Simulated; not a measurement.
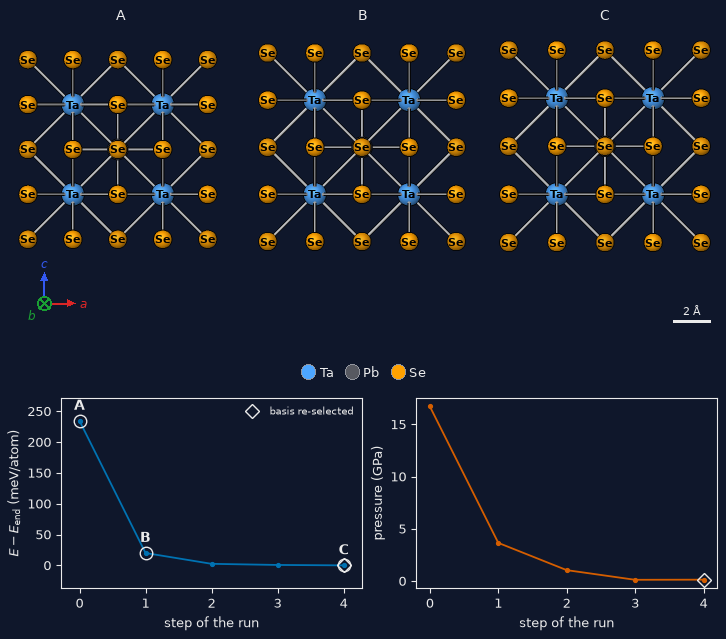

Frames of a relaxation of solid TaPbSe3 (built on the cubic perovskite type) (coarse preliminary run), marked on the history of the run. A ball-and-stick model of the cell of the calculation, seen along the b axis.

Case: cubic perovskite type (Pm-3m, No. 221).

Level of theory: DFT r2SCAN, scalar-relativistic, plane waves, PAW. Settings: plane-wave cutoff 500 eV; k-point mesh 4 × 4 × 4; occupations gaussian; smearing width 0.1 eV; collinear spin; cell and atoms relaxed; force threshold 0.04 eV/Å; at most 70 steps.

### Describe the path.

Over 3 accepted moves (4 points after the start) the energy falls by 234 meV per atom. All forces vanish by symmetry, so only the cell relaxes. Pressure: 16.72 GPa at the start and 0.13 GPa at the end. At 1 point the geometry stayed and the basis and grid were re-selected for the new cell (energy shift of 0.6 meV per atom at most each time). The atoms keep their places relative to the cell (all moves are under 0.005 Å). The volume changes by +22.7 %, with a = b = c 4.923 → 5.271 Å (+7.1 %). Some distances before and after: Se–Ta 3.481 → 3.727 Å, Pb–Se 2.462 → 2.635 Å. The space group stays Pm-3m (No. 221). The run took 2.3 min on 1 thread of Arm Neoverse V1, on a shared host, peak memory 0.79 GiB. Energy changes below include the shifts from bases selected anew. From step 0 to 1: volume +15.3 %, energy −214 meV per atom. From step 1 to 4: volume +6.4 %, energy −20.0 meV per atom.

```tsv
step	E − E(0), meV/atom	pressure, GPa	volume, Å³/atom	note
0	0.00	16.72	23.869	
1	-214.34	3.65	27.533	
2	-231.90	1.04	28.766	
3	-233.73	0.12	29.289	
4	-234.36	0.13	29.289	same geometry, new basis
```
